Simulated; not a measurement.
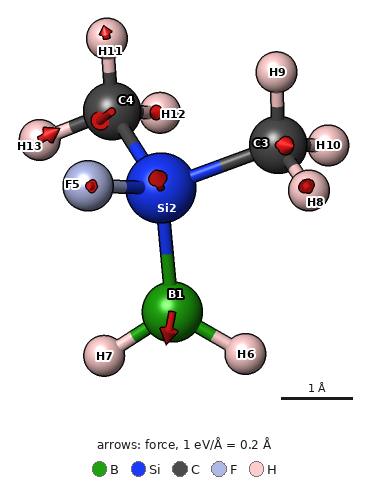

Starting geometry of C₂H₈BFSi (coarse preliminary run) with the computed forces as red arrows. A ball-and-stick model, seen at a tilt.

The start comes from a force field.

Method: RKS PBE-D4/def2-SVP.

Input file:
```yaml
crystal:
  periodic: [false, false, false]
  atoms:
    - {symbol: B, position_ang: [-0.611700, 1.770900, -0.235100]}
    - {symbol: Si, position_ang: [0.294200, 0.131300, -0.378000]}
    - {symbol: C, position_ang: [1.101500, -0.234500, 1.236500]}
    - {symbol: C, position_ang: [-0.828400, -1.225300, -0.788600]}
    - {symbol: F, position_ang: [1.461900, 0.236300, -1.611500]}
    - {symbol: H, position_ang: [-0.647200, 2.441700, 0.762900]}
    - {symbol: H, position_ang: [-1.235000, 2.226900, -1.173200]}
    - {symbol: H, position_ang: [1.887000, 0.594500, 1.486400]}
    - {symbol: H, position_ang: [1.685600, -1.180800, 1.215700]}
    - {symbol: H, position_ang: [0.372300, -0.307400, 2.074700]}
    - {symbol: H, position_ang: [-0.363700, -2.196700, -0.839500]}
    - {symbol: H, position_ang: [-1.647700, -1.301200, 0.032600]}
    - {symbol: H, position_ang: [-1.448400, -0.990500, -1.768100]}
basis:
  gaussian: {orbitals: def2-SVP}
hamiltonian: {xc: pbe, dispersion: d4}
relax: {f_tol: 0.03, max_steps: 200}
```

Run as
```bash
dft run in.yaml --threads 4 --pin off --events-out ev --progress --plain --max-ram 10444MiB
```

### What follows when this structure is relaxed?

It isn't relaxed: the largest force vector, on C4, is 3.78 eV/Å. The final displacements have little in common with the starting forces (cosine between the two patterns 0.10). The largest moves after the best rigid fit, 0.97 Å, are those of H6 and H7. By element the largest moves are H 0.97 Å, B 0.15 Å, F 0.14 Å, C 0.13 Å, Si 0.02 Å. Some distances before and after: B1–Si2 1.879 → 2.010 Å, Si2–C4 1.808 → 1.888 Å, C4–H13 1.183 → 1.108 Å, C3–H8 1.169 → 1.108 Å. Among the angles between lasting bonds that change: Si2–B1–H6 124.3° → 119.3°, H12–C4–H13 103.2° → 108.2°, Si2–C4–H11 114.8° → 109.8°. Among other motions, groups turn about B1–Si2 by about 60°. Over 12 accepted moves (13 points after the start) the energy falls by 0.591 eV. Largest force component: 3.7 eV/Å at the start, 0.013 eV/Å at the end. The line search rejected the trial step at point 12 of the run, counted from 0. The forces were under the threshold at step 10 (counted from 0), but the run went on from there. Cost: 15 s on 4 threads of Arm Neoverse V2, on a shared host.
